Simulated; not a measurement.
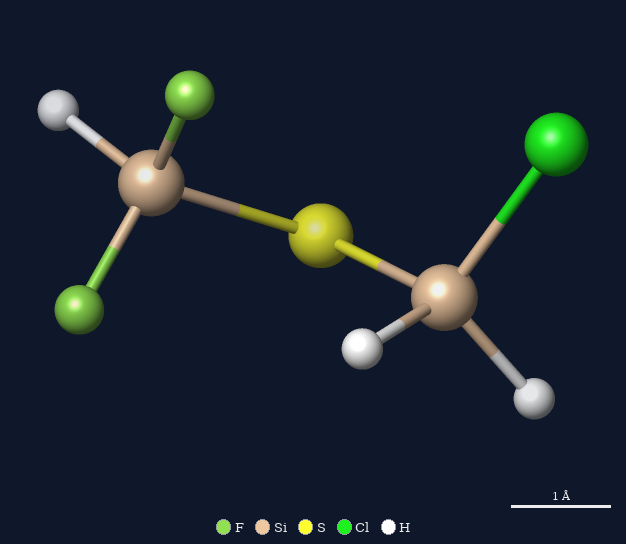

Rendered structure (ball-and-stick style). Every bond is drawn as one stick, whatever its order.

The geometry was computed by an optimisation with PBE0-D4/def2-TZVP.

Describe the molecule.

The molecule is ClF2H3SSi2. Its SMILES string is `F[SiH](F)S[SiH2]Cl`. It has no ring. Among its groups: Si–H bond. The point group is C1. Coordination: 2 Si tetrahedral; 1 S bent.

More results for the same structure follow; atom numbers are the same in all pictures, views and colours differ.

**Levels of theory compared**

Program: an electronic-structure code.

At this fixed geometry, give HOMO–LUMO gap (eV), dipole (D), HOMO energy (eV) at these levels: B3LYP-D4/def2-TZVPP; PBE-D4/def2-TZVPP; r2SCAN-D4/def2-TZVPP; ωB97M-V/def2-TZVPP.

```
               level  HOMO–LUMO gap (eV)  dipole (D)  HOMO energy (eV)
 B3LYP-D4/def2-TZVPP                7.58        1.06             −8.15
   PBE-D4/def2-TZVPP                5.90        0.95             −7.18
r2SCAN-D4/def2-TZVPP                6.54        0.98             −7.49
  ωB97M-V/def2-TZVPP               12.12        1.02            −10.59
```

**Vibrations**

Harmonic vibrations computed with RKS PBE0-D4/def2-TZVP at a stationary point of the same level.

Question: List the wavenumbers.

Answer: 21 modes: 33, 36, 103, 161, 229, 284, 357, 482, 531, 570, 575, 721, 813, 821, 850, 898, 938, 958, 2262, 2278, 2304 cm⁻¹.

**Charges**

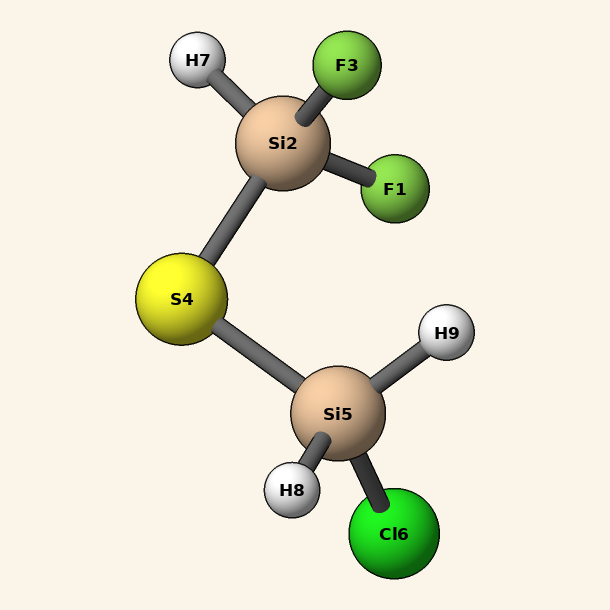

The questions are on Mulliken charges. Method: RKS ωB97M-V/def2-TZVPP.

Give the Mulliken charges atom by atom.

```csv
atom,value (e)
F1,−0.28
Si2,0.69
F3,−0.28
S4,−0.26
Si5,0.33
Cl6,−0.19
H7,−0.02
H8,0.00
H9,0.01
```

Mulliken values depend strongly on the basis set and can even reverse the polarity of a bond.

Wall time of the runs with 9 atoms in the input: PBE-D4/def2-TZVPP single point, 2.9 s; r2SCAN-D4/def2-TZVPP single point, 6.5 s; B3LYP-D4/def2-TZVPP single point, 7 s; wB97M-V/def2-TZVPP single point, 16 s; PBE0-D4/def2-TZVP relaxation, 2.3 min; PBE0-D4/def2-TZVP vibrational analysis, 2.8 min. They ran on 4 threads (processor not recorded). Each time covers all that its run computed. The program was a development build.
